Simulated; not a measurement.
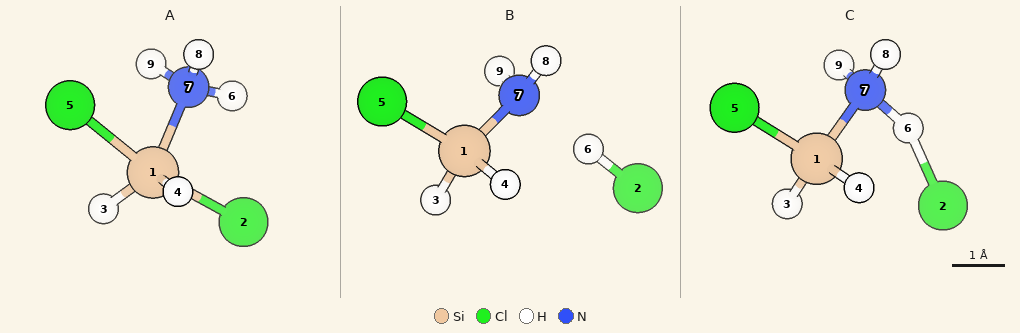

Three geometries of SiNH$_{5}$Cl$_{2}$: a saddle point and the two relaxed ends that it joins, in shuffled order. The picture is a ball-and-stick view, seen at a tilt. Sticks join atoms that are closer than about 1.2 times the sum of their covalent radii (a little more with hydrogen).

Stationary points at PBE0-D4/def2-TZVP, single-point energies with CAM-B3LYP-D4, RPA@PBE, BLYP-D4, BHLYP-D4 (def2-TZVPP where no basis is named). The energies are electronic, without zero-point or thermal terms, and both ends are the relaxed geometries reached downhill from the saddle, with any fragments still in contact.

Question: Identify the saddle point and describe the reaction.

Answer: Frame C is the saddle point. Counted by bonded pieces, A holds SiH₅NCl₂ and B holds HCl + SiH₄NCl. From A over the saddle to B, a bond forms: Cl2–H6 (2.46 → 1.65 → 1.32 Å). Bonds break: Si1–Cl2 (2.22 → 2.98 → 4.01 Å), H6–N7 (1.02 → 1.19 → 1.84 Å). The saddle has one imaginary mode, 230i cm⁻¹. The end A keeps a soft imaginary mode of 34i cm⁻¹, so it isn't quite a minimum. With CAM-B3LYP-D4 the barrier is 8.5 kcal/mol from A and 8.1 kcal/mol from B, and B lies 0.3 kcal/mol above A.

```tsv
level	barrier from A (kcal/mol)	barrier from B (kcal/mol)	B less A (kcal/mol)
CAM-B3LYP-D4	8.5	8.1	0.3
RPA@PBE	9.9	10.8	−0.9
BLYP-D4	6.7	7.3	−0.6
BHLYP-D4	9.7	8.5	1.2
```

Timing: 15 timed runs behind this (inputs of 9 atoms) took 1.9 s to 1.7 min of wall time each (median 2.8 s), on 4 threads of Arm Neoverse V2. For example: BLYP-D4/def2-TZVPP (3 runs), 1.9 to 2.1 s each; PBE0-D4/def2-TZVP vibrational analysis (3 runs), 92 s to 1.7 min each. Each time covers all that its run computed. The hosts were shared with other jobs. The program was a development build.
